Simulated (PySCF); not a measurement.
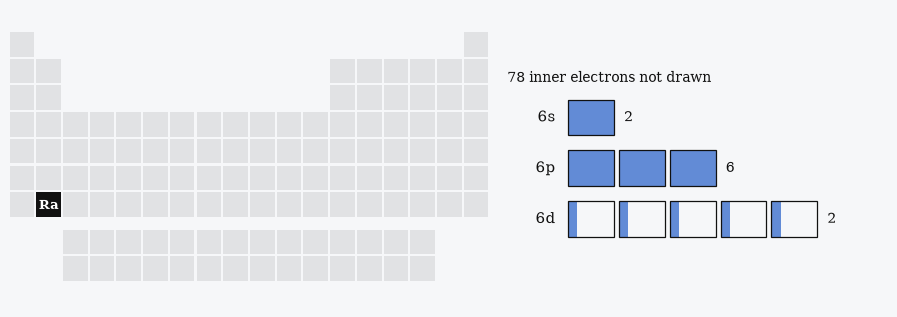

Left, the place of radium in the periodic table; right, the outer shells of the nominal configuration: a box for each of the 2l + 1 orbitals, shaded by the share of the shell that is filled, with the electron count at the right.

## Ra: atomic calculation

Ra, configuration 1s2 2s2 2p6 3s2 3p6 3d10 4s2 4p6 4d10 4f14 5s2 5p6 5d10 6s2 6p6 6d2, multiplicity 3. Computed at this level: unrestricted PBEsol, ANO-RCC-VTZP, spin-free X2C-1e, Gaussian nucleus (PySCF).

**The input**
```python
from pyscf import gto, scf, dft, mp, cc
import basis_set_exchange as bse
mol = gto.M(atom="Ra 0 0 0", charge=0, spin=2, symmetry="D2h",
            basis=gto.basis.parse(bse.get_basis("ANO-RCC-VTZP", elements=["Ra"], fmt="nwchem")),
            nucmod="G")
mf = dft.UKS(mol, xc="PBEsol").sfx2c1e()
mf.irrep_nelec = {'Ag': (13, 12), 'B1g': (4, 3), 'B2g': (3, 3), 'B3g': (3, 3), 'Au': (1, 1), 'B1u': (7, 7), 'B2u': (7, 7), 'B3u': (7, 7)}
mf.kernel()
```

The script is an equivalent of what the driver set up; the driver started from orbitals of its own, so the log can be shorter than this script's would be, and it computed the properties (radii, ⟨L²⟩, response) afterwards. It held the occupations shell by shell, which the script's counts by irreducible representation don't always enforce.

**Output (extracts)**
```
damping factor = 0
level_shift factor = 0
DIIS = <class 'pyscf.scf.diis.CDIIS'>
diis_start_cycle = 1
diis_space = 10
diis_damp = 0
SCF conv_tol = 1e-09
SCF conv_tol_grad = None
number electrons alpha = 45  beta = 43
XC functionals = PBEsol
    J. P. Perdew, A. Ruzsinszky, G. I. Csonka, O. A. Vydrov, G. E. Scuseria, L. A. Constantin, X. Zhou, and K. Burke.,  Phys. Rev. Lett. 100, 136406 (2008)
    J. P. Perdew, A. Ruzsinszky, G. I. Csonka, O. A. Vydrov, G. E. Scuseria, L. A. Constantin, X. Zhou, and K. Burke.,  Phys. Rev. Lett. 100, 136406 (2008)
cycle= 1 E= -24973.4897052899  delta_E= -0.00831  |g|= 0.0384  |ddm|= 0.11
cycle= 2 E= -24973.4899271571  delta_E= -0.000222  |g|= 0.0351  |ddm|= 0.0565
cycle= 3 E= -24973.4903934252  delta_E= -0.000466  |g|= 0.00112  |ddm|= 0.0234
cycle= 4 E= -24973.4903942527  delta_E= -8.28e-07  |g|= 9.78e-05  |ddm|= 0.00139
cycle= 5 E= -24973.4903942598  delta_E= -7.02e-09  |g|= 5.98e-06  |ddm|= 0.000125
cycle= 6 E= -24973.4903942598  delta_E= -1.46e-11  |g|= 8.7e-08  |ddm|= 8.56e-06
converged SCF energy = -24973.4903942598  <S^2> = 2.0012233  2S+1 = 3.0008154
```

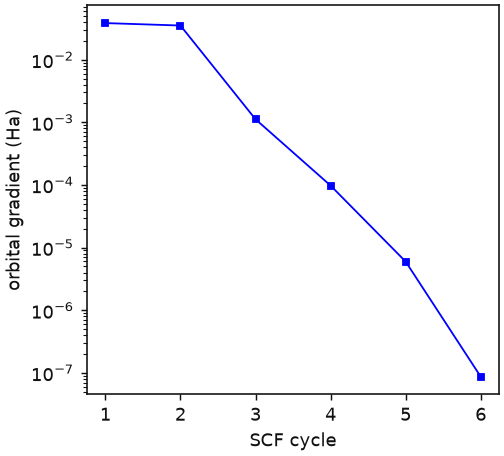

Convergence: orbital gradient against the SCF cycle. The residual falls at every step. It goes from 0.038 to 8.7×10⁻⁸ in 6 steps.

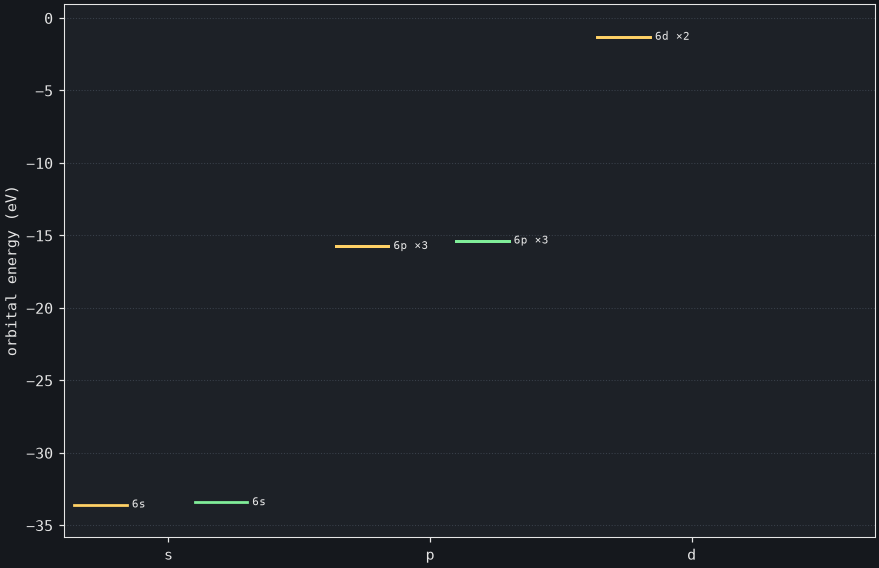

Orbital energies of the mean field, from the top down to −33.6 eV, by angular momentum, α spin at the left of each column and β at the right; ×n counts the orbitals under one label. Empty levels that the record names by l alone aren't drawn. The highest filled orbital is 6d α at −1.29 eV, the lowest empty one s α at −2.98 eV.

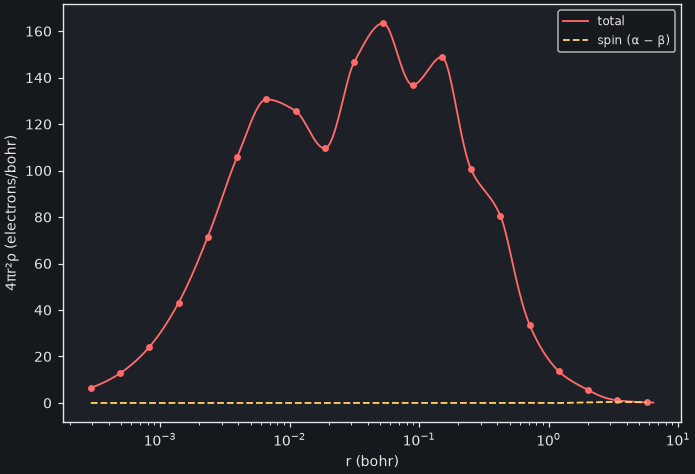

Spherically averaged radial density 4πr²ρ of the mean field and its spin part; markers are the stored points, which are sparse, and the line is a monotone interpolation between them. The largest stored value is 163 electrons/bohr at r = 0.053 bohr. Root-mean-square radii of the shells: 5s 0.776, 5p 0.873, 5d 1.06, 6s 1.78, 6p 2.24, 6d 4.74 bohr.

**Key numbers**

| quantity | value |
| --- | --- |
| outcome | converged |
| total energy | −24973.4904 hartree |
| ⟨S²⟩ | 2.001 |
| ⟨L²⟩ | 12.01 |
| static polarisability | 757 bohr³ |
| C₆ of the like pair | 6460 hartree bohr⁶ |
| SCF iterations | 6 |
| hardware | 1 CPU thread, shared host |
| CPU time | 36 s (integrals apart) |

**Notes**

The driver held the occupations shell by shell, and empty s levels lie below the filled 6d. The script shown fixes the counts by irreducible representation only, so by itself it can fall to another configuration. Radii and densities are those of the two-component orbitals, without the picture-change correction, so the innermost s shells come out slightly too small (about 1 % for 1s near Z = 40, more for heavier atoms). This is not the ground configuration of the species.
